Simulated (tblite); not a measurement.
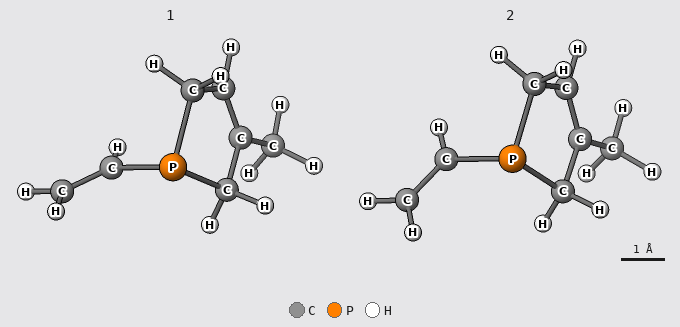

Two geometries of C7H11P, drawn at one scale. One is the start of a relaxation, the other its converged end. The picture is a ball-and-stick view, seen at a tilt.

Level of theory: GFN2-xTB geometry optimisation, gas phase in tblite. 

Q: Which of the two is the end point?

A: Structure 1 is the relaxed one. The energy falls by 30.7 kJ/mol in 114 geometry steps. The atom that moves furthest after the best rigid fit is an H atom (0.69 Å). Largest moves by element: H 0.69 Å, C 0.24 Å, P 0.21 Å. Some distances before and after: C–P 1.836 → 1.873 Å, C–P 1.864 → 1.828 Å, C–C 1.348 → 1.322 Å, C–H 1.110 → 1.090 Å. Among the angles between lasting bonds that change: C–P–C 98.2° → 90.3°, P–C–C 99.9° → 106.8°, P–C–C 100.2° → 106.2°. Groups turn about C–P by about 30°.
